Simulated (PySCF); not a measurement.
```xyz
8

N    -0.6241   -1.3776   -0.6431
O     2.0330   -0.7527   -1.3128
Sn    0.5524   -0.9767   -2.7506
H    -0.9502   -2.3216   -0.4329
H     0.2705   -1.2072   -0.1627
H    -1.3181   -0.7059   -0.3136
H     0.7383   -2.7831   -2.8444
H     2.5635   -1.5568   -1.2274
```

Geometry: B3LYP-D3(BJ)/def2-SVP; core potentials replace the inner electrons of Sn.

All numbers below come from Gaussian-basis quantum chemistry of an isolated molecule with PySCF, energy and nuclear gradient, functional PBE0 (PySCF 2.14.0).

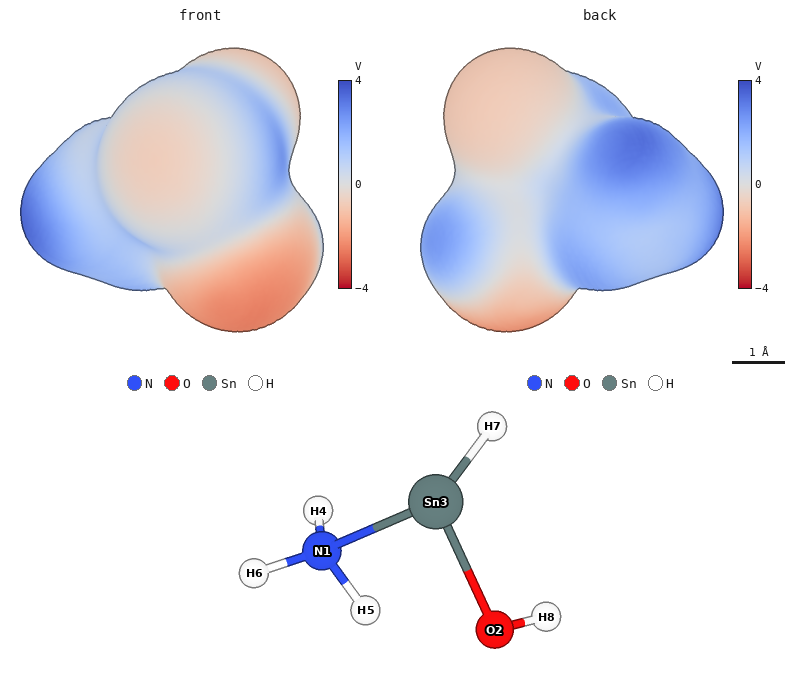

H5NOSn (SMILES [NH3+][SnH-][OH]). The molecular electrostatic potential painted on the density surface at 0.004 e/bohr³, seen from the front and from behind; the colour scale runs from red (negative) to blue (positive). The bare structure is drawn below in the same view.

Which sites attract a positive test charge, and which a negative one?

A positive charge is drawn to the negative regions and a negative charge to the positive ones. The most negative region (about −2.4 V, or −55 kcal/mol for a unit charge) lies over O2, the most positive (about +3.3 V, or +76 kcal/mol for a unit charge) over H4 and H6. O2 is a likely acceptor of a hydrogen bond.

How polar is the molecule by this calculation?

Its dipole moment is 3.64 D.

Time and hardware: the PySCF run behind this (8 atoms in its input) took 53 s of wall time on 2 threads of Arm Neoverse V1. The host was shared, so the time is rough.
